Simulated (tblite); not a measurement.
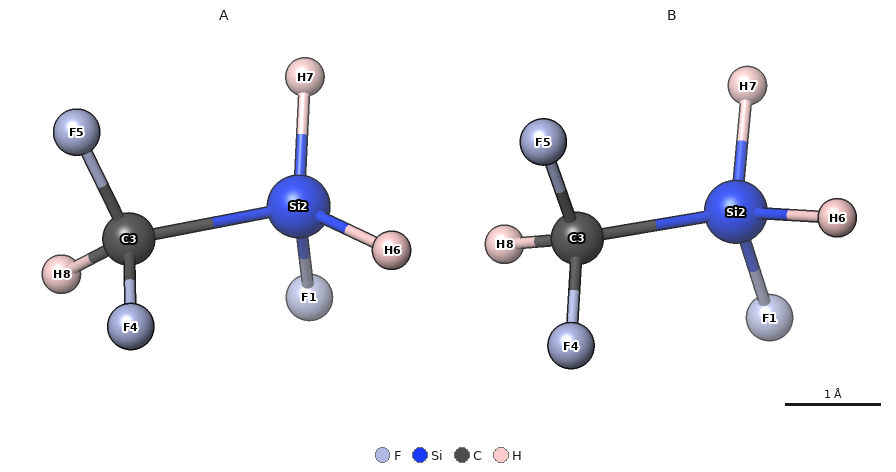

Two geometries of CH3F3Si, drawn at one scale. One is the start of a relaxation, the other its converged end. Style: ball-and-stick. Shown at a tilt.

All numbers below come from GFN2-xTB geometry optimisation, gas phase in tblite 0.8.0. 

Which geometry has the lower energy?

Answer. Structure A is the relaxed one. After 46 geometry steps the energy has fallen by 23.4 kJ/mol. The largest move after the best rigid fit is that of F5, 0.37 Å. Largest moves by element: F 0.37 Å, H 0.35 Å, Si 0.13 Å, C 0.01 Å. Near-neighbour distances that change, for instance: Si2–C3 1.821 → 1.937 Å, Si2–H6 1.498 → 1.449 Å, Si2–H7 1.490 → 1.450 Å, C3–F4 1.352 → 1.363 Å. Among the angles between lasting bonds that change: H6–Si2–H7 106.9° → 119.6°, F1–Si2–C3 110.5° → 103.5°, C3–Si2–H7 112.1° → 108.9°. Among other motions, groups turn about Si2–C3 by about 30°. Cost: 0.27 s on 1 thread of Arm Neoverse N1, with other jobs on the host.
